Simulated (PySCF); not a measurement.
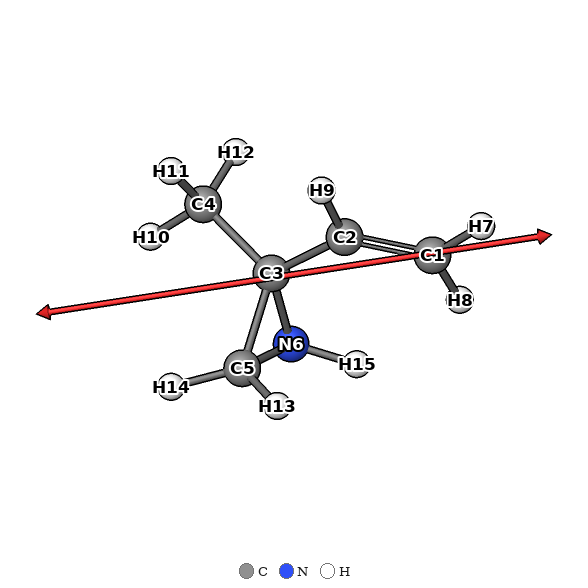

The double arrow shows the direction of the transition dipole to excited singlet state 1 (its length means nothing). The computed structure is the end point of a PBE0-D3(BJ)/def2-SVP optimisation. No frequency run is at hand to confirm it as a minimum. Level of theory: TDDFT LC-wPBE/def2-SVPD, vertical, gas phase, core orbitals frozen in the response (PySCF 2.14.0).

Give its energy, strength and character.

Answer. 6.88 eV (180 nm), oscillator strength 0.25, mainly HOMO → LUMO (weight 0.90); transition dipole 3.08 D.

Time and hardware: the TDDFT LC-wPBE/def2-SVPD run behind this (15 atoms in its input) took 82 s on one thread (processor not recorded).
